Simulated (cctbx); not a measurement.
# What bonding does to the structure factors of CoHOF

CoHOF (space group P6₃mc, No. 186), a = 3.173 Å and c = 9.196 Å. Static structure factors of the conventional cell, from a PBE density from GPAW (a 550 eV cutoff and 7 × 7 × 2 k-points), are set against those of free spherical atoms at the same places. The geometry is the one relaxed with PBE. The run is spin-polarised and started ferromagnetic. The right panel gives the relative changes of the structure factors for X-rays and for electrons, without the weakest reflections.

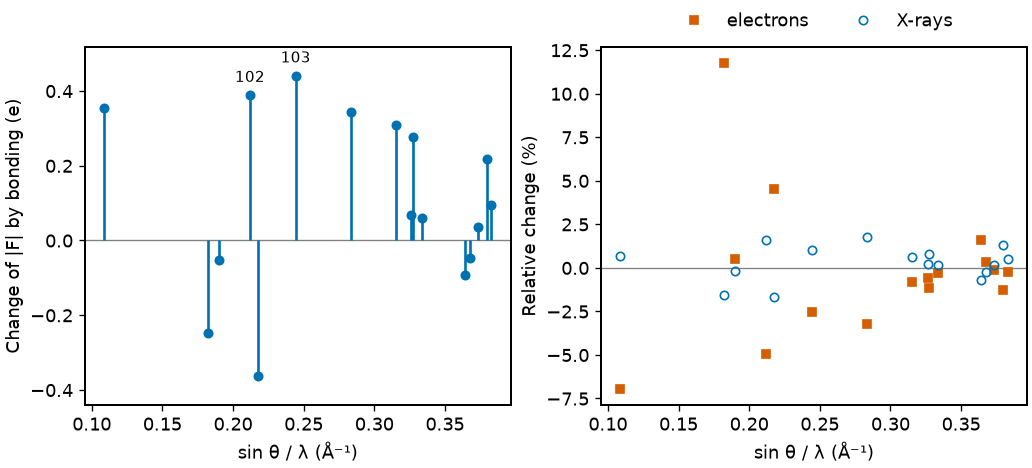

Among the reflections shown the largest change is on 103: |F| goes from 41.97 to 42.41 e, a change of +1.0 %. Electrons feel the nuclei and the electrons together, and at low angles the two nearly cancel, so the same change of density weighs more: for electrons the structure factor of 100 changes by 11.7 %, for X-rays by −1.6 %.

Whether CoHOF takes this structure at room conditions isn't tested here.

Values given without a source come from calculations.

Measured cost of this study's runs, whether or not they are used above (CoHOF), on shared hosts:

| program | run | level | atoms | k-mesh | cutoff | hardware | wall time |
| --- | --- | --- | --- | --- | --- | --- | --- |
| GPAW | SCF and density | PBE, spin-polarised | 8 | 7×7×2 | 550 eV | 4 MPI ranks of Intel Xeon Platinum 8488C (Sapphire Rapids) | 38 s |
| cctbx | structure factors | – | – | – | – | 1 thread of Intel Xeon Platinum 8488C (Sapphire Rapids) | 0.33 s |

Each time is that of one step. Some steps read the files of earlier runs, which need not all be listed here.
